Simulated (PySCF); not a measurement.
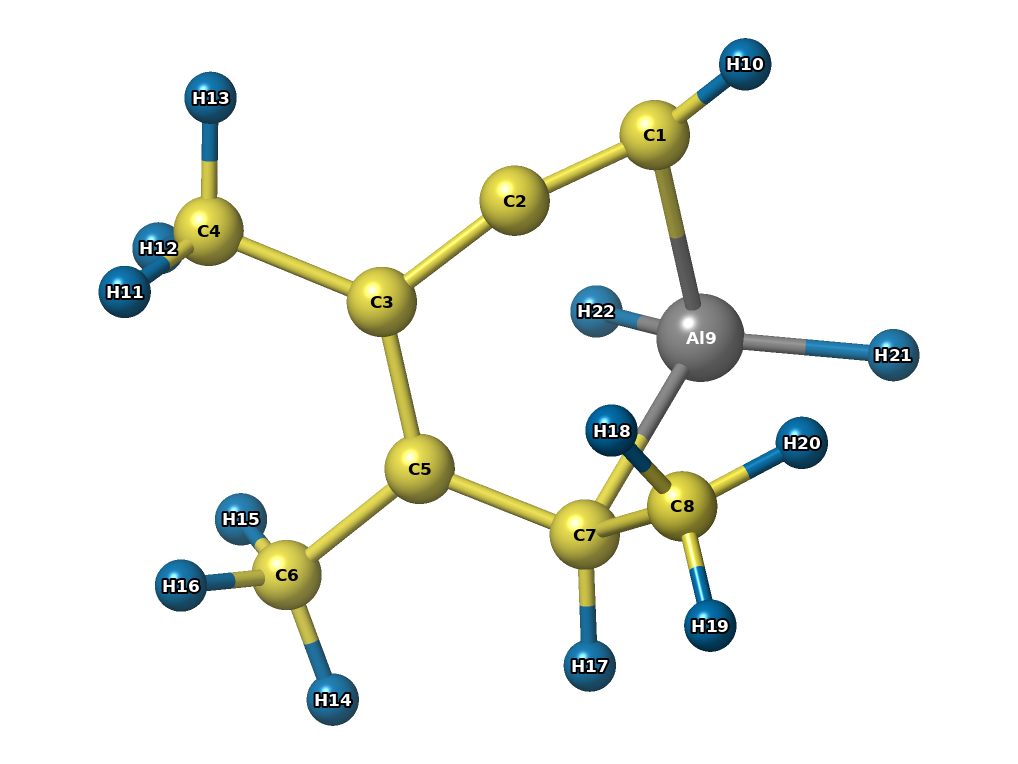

Computed geometry: GFN2-xTB optimisation. No frequency run is at hand to confirm it as a minimum. Electric field gradients from the ground-state density, PBE0/pcSseg-1 (PySCF 2.14.0), non-relativistic apart from any core potentials.

Give the largest field-gradient component, the quadrupole coupling constant and the asymmetry for 27Al at Al9 (Q = 146.6 mb), 2H at H10 (Q = 2.86 mb), 2H at H11 (Q = 2.86 mb).

| atom | V_zz (a.u.) | e²qQ/h (MHz) | η |
| --- | --- | --- | --- |
| Al9 | −0.874 | −30.1 | 0.59 |
| H10 | 0.365 | 0.245 | 0.05 |
| H11 | 0.309 | 0.207 | 0.02 |

The geometry is semi-empirical. Around Al such bond lengths and angles can be off by a tenth of an ångström or more and by several degrees, and values that hang on the shape move with them.

The PBE0/pcSseg-1 NMR shielding run behind this (22 atoms in its input) took 66 s on one thread of Arm Neoverse V1, with a peak memory of 1.1 GiB. The host was shared, so the time is rough.
